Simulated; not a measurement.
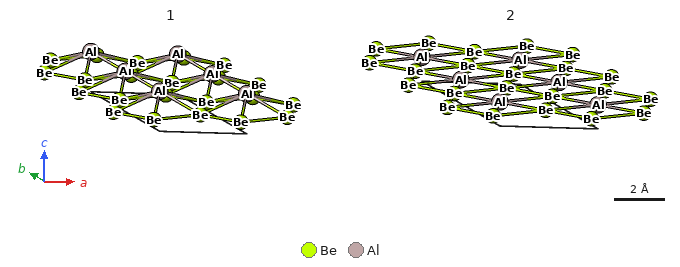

Two geometries of a free-standing layer of Be₂Al (a generated structure, set up in P6mm) (coarse preliminary run), drawn at one scale. One is the start of a relaxation, the other its converged end. A ball-and-stick model of the 1 × 2 repeat of the cell, outlined in the plane, without the vacuum, seen slightly off an axis.

The calculation used DFT PBE, scalar-relativistic, plane waves, PAW. Set-up: plane-wave cutoff 420 eV; k-point mesh 6 × 6 × 1; occupations gaussian; smearing width 0.1 eV; no spin polarisation; cell and atoms relaxed; force threshold 0.04 eV/Å; at most 70 steps.

### Which one is relaxed?

Structure 2 is the relaxed one. The energy falls by 324 meV per atom in 6 accepted moves (8 points after the start). The largest force component goes from 1.2 to 0.00085 eV/Å. The SCF was repeated twice at an unchanged geometry on a basis and grid sized afresh for the cell, which shifted the energy by 4.0 meV per atom at most. The Al atom moves most relative to the cell and the layer's centre: 0.45 Å along the normal (−c). Largest moves by element: Al 0.45 Å, Be 0.22 Å. In the plane the drawn cell goes a 3.524 → 3.980 Å (+12.9 %), b 7.048 → 7.960 Å (+12.9 %). Near-neighbour distances that change, for instance: Be–Be 2.035 → 2.298 Å, Al–Be 2.141 → 2.298 Å. Bond angles that change, for instance: Be–Al–Be 143.7° → 179.9°, Be–Be–Al 161.8° → 180.0°, Be–Al–Be 110.8° → 120.0°. The program noted that it reset the height of the cell.

Limits of the set-up: an odd number of electrons was run without spin polarisation, which fails if the electron would localise.

The PBE cell relaxation behind this (3 atoms in its input) took 29 s of wall time on one thread of Arm Neoverse V1, with a peak memory of 0.4 GiB. Launch command: `dft run input.yaml --threads 1 --pin off --max-ram 2048MiB --backend cpu --events-out ev --progress --plain --runs-dir out`. The host was shared with other jobs. The program was a development build.
